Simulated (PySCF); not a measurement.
## A study: C2H7N, SMILES `CNC`

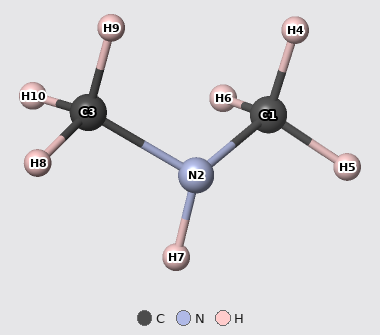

The molecule, with its atoms numbered as below. No frequency check shows the geometry to be a minimum.

Geometry (Å), atoms numbered from 1:

```
C1       1.2053    0.2233   -0.0207
N2      -0.0000   -0.5606    0.1503
C3      -1.2053    0.2233   -0.0207
H4       1.2310    0.9928    0.7516
H5       2.0712   -0.4244    0.1052
H6       1.2733    0.7191   -1.0020
H7      -0.0002   -1.3304   -0.5134
H8      -2.0712   -0.4243    0.1052
H9      -1.2310    0.9929    0.7516
H10     -1.2732    0.7191   -1.0020
```

Part 1: Bonding charge

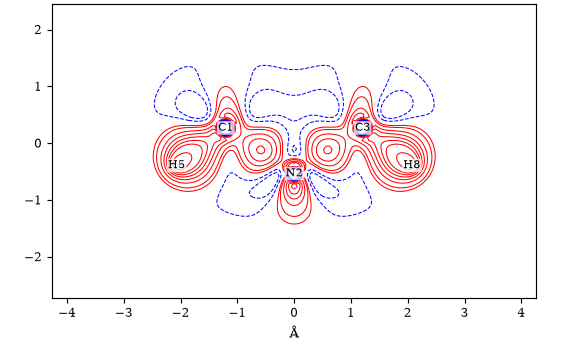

Deformation density (molecule less spherical, spin-averaged free atoms) in the plane of C1, N2, C3, H5 and H8; contours at ±0.05 to ±0.8 e/Å³; solid red lines: gain, dashed blue lines: loss.

PySCF calculation, ωB97X/def2-SVPD, gas phase; geometry: GFN2-xTB.

Describe the bonding that the map shows.

Answer. C1–H5 and C3–H8: +0.72 e/Å³ at the bond critical point (bond length 1.09 Å). N2–C3 and C1–N2: +0.36 e/Å³ at the bond critical point (bond length 1.45 Å). In all, 2.1 electrons gather in the regions of gain relative to the promolecule.

Where do the Hirshfeld charges lie?

Answer. The highest Hirshfeld charge is on H7 (+0.10 e), the lowest on N2 (−0.16 e).

Part 2: Local ionisation energy

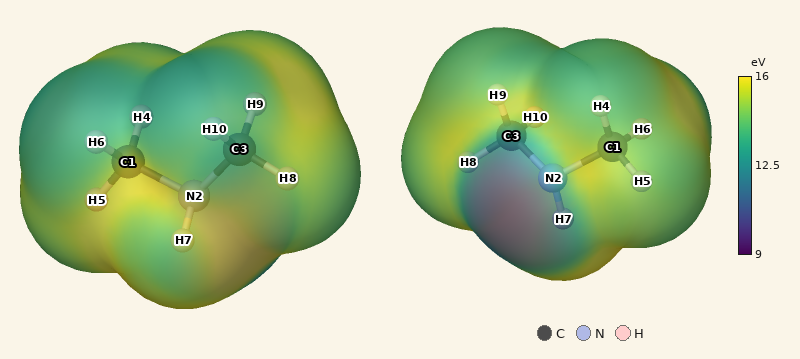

Average local ionisation energy on the surface of electron density 0.001 a.u. (back view left, front view right).

Where are the most loosely bound electrons on this surface?

Answer. The lowest value is 9.9 eV, 2.0 Å from N2. Further minima include 12.9 eV, 1.4 Å from H10, and at like points elsewhere; 13.9 eV, 1.4 Å from H9, and at like points elsewhere; 14.1 eV, 1.4 Å from H5. For comparison, the highest occupied orbital lies at −8.8 eV.

What volume does the surface enclose, and what is the dipole moment?

Answer. About 82 Å³; the dipole moment is 1.1 D.

Part 3: Removing or adding an electron

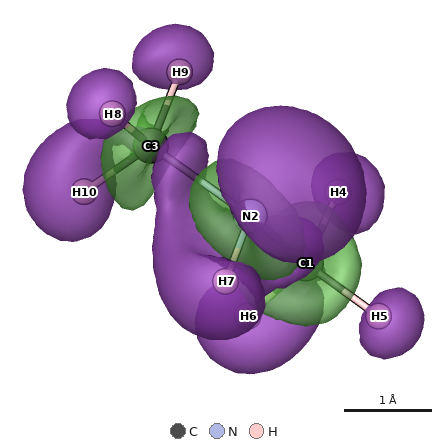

Fukui function f⁻ = ρ(N) − ρ(N−1) at fixed geometry, surfaces at ±0.03 e/Å³ (purple positive, green negative).

Method: M06-2X/6-311G**; geometry: GFN2-xTB; program: PySCF.

Which atoms respond most to the removal of an electron?

Answer. f⁻ (Hirshfeld-condensed) is largest on N2 (0.34); the vertical ionisation energy is 8.93 eV. Condensed values hint at sites of electrophilic attack but needn't mark the atom that reacts. Orbital relaxation makes it negative in places (0.24 e in all).

Part 4: Localised orbitals

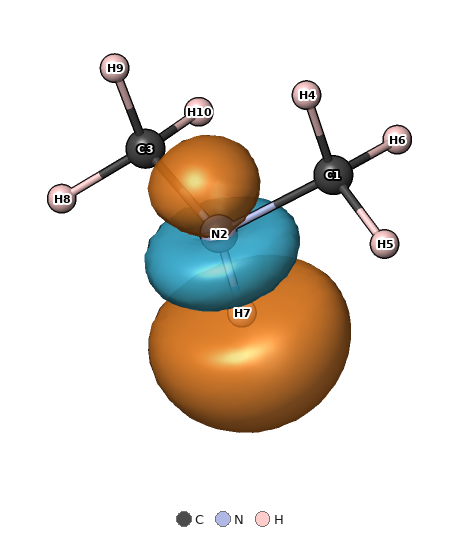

Intrinsic bond orbitals (IBO), occupied and valence-virtual; each surface holds about 85 % of the orbital's density. Energies are diagonal elements of the Fock matrix.

Level of theory: PBE/def2-SVP (PySCF), at a geometry from GFN2-xTB.

What does this orbital represent?

Answer. σ* orbital H7–N2 (H7 61 %, N2 38 %; 7.2 eV).

Part 5: Stretching a bond

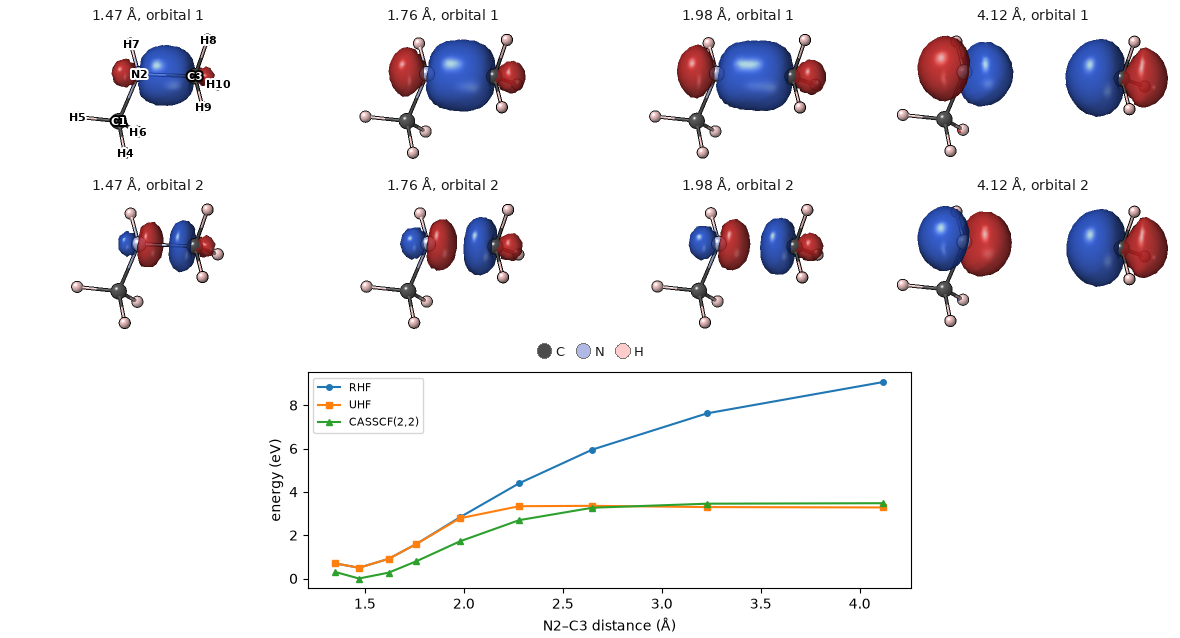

Rigid stretch of the N2–C3 bond. The two CASSCF(2,2) natural orbitals nearest half filling (orbital 1 the more occupied). Below: energies along the scan, from the lowest point of the three curves.

Method: def2-SVP basis; geometry: GFN2-xTB; program: PySCF.

How do the occupations change along the stretch?

Answer. 1.47 Å: 1.98 and 0.02; 1.76 Å: 1.95 and 0.05; 1.98 Å: 1.89 and 0.11; 4.12 Å: 1.05 and 0.95. At the longest distance computed (4.12 Å) they are 1.05 and 0.95, and the effective number of unpaired electrons is 2.0.

Where does the UHF solution part from RHF?

Answer. Between 1.76 Å (⟨S²⟩ = 0, the two coincide) and 1.98 Å (⟨S²⟩ = 0.21); at 4.12 Å ⟨S²⟩ is 1.02 and UHF lies 5.8 eV below RHF.

How much energy does the stretch cost?

Answer. By CASSCF, 3.5 eV from the lowest point of the scan (1.47 Å) to 4.12 Å; RHF gives 8.6 eV from its own lowest point. The fragments aren't relaxed and dynamic correlation is missing, so this isn't a bond dissociation energy.

Run times: 4 timed runs behind this (inputs of 10 atoms) took 6.7 s to 4.5 min of wall time each, on one thread of Arm Neoverse V1. The hosts were shared with other jobs, which can slow a run.
